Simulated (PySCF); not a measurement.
Run report: C$_{5}$H$_{9}$NO$_{2}$, NMR shielding calculation

- system: C$_{5}$H$_{9}$NO$_{2}$
- method: GIAO wB97X-D/pcSseg-1 NMR shielding, non-relativistic, IEF-PCM chloroform (PySCF 2.14.0)

The geometry comes from this level: PBE0-D3(BJ)/def2-SVP. It belongs to a series of runs on one base structure; here: solvent chloroform. Figures and captions count atoms from 1; the log counts them from 0 in places.

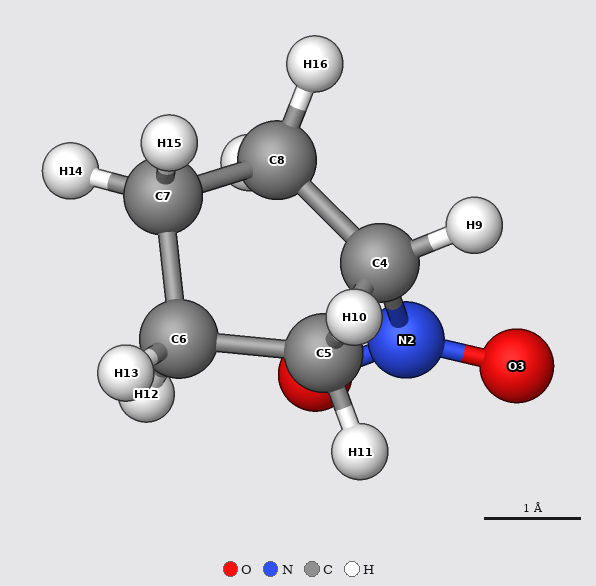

*The structure (ball-and-stick view, seen at a tilt; atoms are numbered from 1 in the order of the input).*

Bond lengths as drawn: C–C 1.52 to 1.54 Å, C–H 1.10 Å, C–N 1.51 Å and N–O 1.21 Å.

Summary:

| quantity | value |
| --- | --- |
| outcome | converged |
| total energy | −400.894558 hartree |
| HOMO | −10.53 eV |
| LUMO | 0.10 eV |
| dipole moment | 4.56 D |
| isotropic shielding, O | −333.7 to −294.6 ppm |
| isotropic shielding, N | −182.5 ppm |
| isotropic shielding, C | 93.8 to 157.1 ppm |
| isotropic shielding, H | 26.7 to 29.9 ppm |
| hardware | 1 CPU thread, shared host |
| wall time | 29 s |
| peak memory | 1.2 GiB |

The input:
```
{"job": {"kind": "nmr", "xc": "wB97X-D", "basis": "pcSseg-1", "solvent": "chloroform", "pop": false}, "charge": 0, "multiplicity": 1}
O      1.679022     0.979383    -1.359591
N      1.988532     0.312548    -0.397394
O      3.106401    -0.066278    -0.139927
C      0.889372    -0.133007     0.531978
C      0.080135    -1.234439    -0.171436
C     -1.082558    -0.494285    -0.823803
C     -1.454557     0.541977     0.233672
C     -0.106565     1.004741     0.810911
H      1.429510    -0.496315     1.412788
H     -0.294877    -1.918312     0.607322
H      0.694290    -1.834435    -0.859016
H     -0.736009     0.005786    -1.741137
H     -1.914276    -1.161753    -1.093796
H     -2.046953     1.377095    -0.167155
H     -2.060637     0.066137     1.022491
H     -0.158707     1.223437     1.886746
H      0.240532     1.916465     0.305589
```

The first line tells a small driver script what to run in PySCF; the rest is the geometry in Å.

Run as:
```bash
OMP_NUM_THREADS=1 python <driver script> task.json out
```

What the program printed:
```
coarse grid: 14248 points
cycle   1  E = -400.5654144428  dE =  1.747e+00  |g| = 1.193e+00  |ddm| = 3.679e+00
cycle   2  E = -400.3494809881  dE =  2.159e-01  |g| = 1.740e+00  |ddm| = 1.449e+00
cycle   3  E = -400.8237866741  dE = -4.743e-01  |g| = 6.033e-02  |ddm| = 8.244e-01
cycle   4  E = -400.8244764925  dE = -6.898e-04  |g| = 2.772e-02  |ddm| = 6.959e-02
cycle   5  E = -400.8246446939  dE = -1.682e-04  |g| = 8.541e-03  |ddm| = 2.687e-02
cycle   6  E = -400.8246632603  dE = -1.857e-05  |g| = 3.937e-03  |ddm| = 9.713e-03
cycle   7  E = -400.8246661124  dE = -2.852e-06  |g| = 2.017e-03  |ddm| = 3.887e-03
final grid: 137800 points
cycle   8  E = -400.8945472953  dE = -2.580e-04  |g| = 6.679e-03  |ddm| = 5.098e-02
cycle   9  E = -400.8945460493  dE =  1.246e-06  |g| = 8.331e-03  |ddm| = 1.241e-02
cycle  10  E = -400.8945578396  dE = -1.179e-05  |g| = 1.273e-03  |ddm| = 4.827e-03
cycle  11  E = -400.8945580486  dE = -2.090e-07  |g| = 8.065e-04  |ddm| = 1.423e-03
cycle  12  E = -400.8945581762  dE = -1.275e-07  |g| = 2.448e-04  |ddm| = 7.265e-04
cycle  13  E = -400.8945581867  dE = -1.050e-08  |g| = 4.961e-05  |ddm| = 1.851e-04
cycle  14  E = -400.8945581878  dE = -1.142e-09  |g| = 1.687e-05  |ddm| = 8.932e-05
cycle  15  E = -400.8945581880  dE = -2.161e-10  |g| = 6.688e-06  |ddm| = 3.676e-05
```

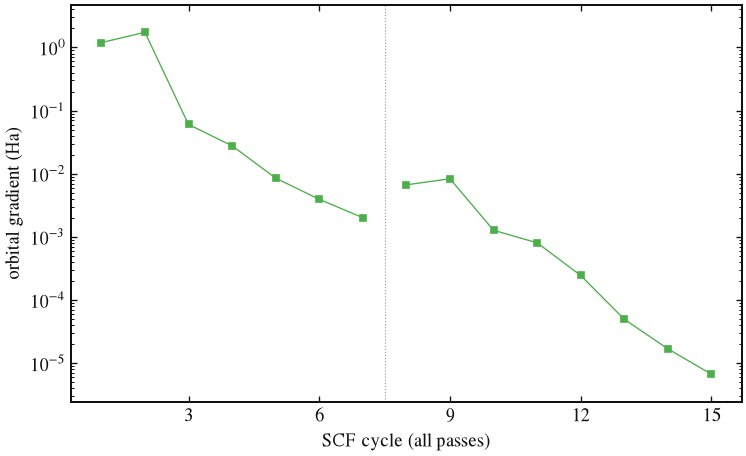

*Convergence of the self-consistent field: orbital gradient against the SCF cycle. The dotted line marks the change from a coarse to the final integration grid.*

The first 7 cycles use a coarse grid, the final grid takes over at cycle 8, and the field converges after 15 cycles in all.

```
converged SCF energy = -400.8945581880

GIAO shielding tensors (ppm)
atom      isotropic    diamagn.    paramagn.     s11        s22        s33       span
  0 O     -294.565     400.194    -694.759   -658.897   -417.720    192.922    851.819
  1 N     -182.473     313.924    -496.397   -318.687   -283.823     55.090    373.777
  2 O     -333.723     398.279    -732.002   -721.376   -418.662    138.870    860.245
  3 C       93.799     251.381    -157.582     64.363     74.981    142.054     77.692
  4 C      145.549     246.197    -100.648    120.890    153.502    162.256     41.366
  5 C      157.145     247.091     -89.947    134.022    166.996    170.416     36.394
  6 C      156.341     247.403     -91.062    129.935    165.036    174.051     44.116
  7 C      151.650     246.680     -95.030    127.025    154.581    173.345     46.320
  8 H       26.671      31.663      -4.992     23.798     25.491     30.724      6.926
  9 H       29.543      30.152      -0.609     24.646     27.663     36.320     11.674
 10 H       29.341      29.605      -0.264     25.128     27.348     35.546     10.418
 11 H       29.490      30.114      -0.625     26.017     26.637     35.816      9.799
 12 H       29.722      28.926       0.796     25.179     26.731     37.255     12.077
 13 H       29.407      28.793       0.614     25.026     26.653     36.541     11.515
 14 H       29.932      29.754       0.178     25.171     27.654     36.971     11.800
 15 H       29.222      29.207       0.015     24.117     27.402     36.147     12.029
 16 H       29.202      29.819      -0.617     25.734     26.923     34.950      9.217
```

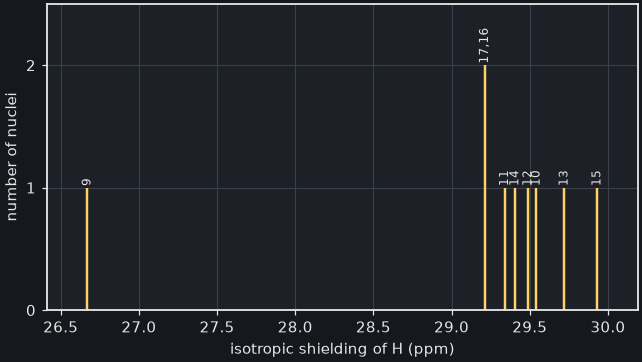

*Isotropic shieldings of the hydrogen nuclei in this fixed geometry, labelled by atom number; shielding grows to the right, so chemical shift grows to the left.*

The least shielded is H9 (26.7 ppm), the most shielded H15 (29.9 ppm).

Hardware: one thread of AMD EPYC 7B13. The machine was shared with other jobs.
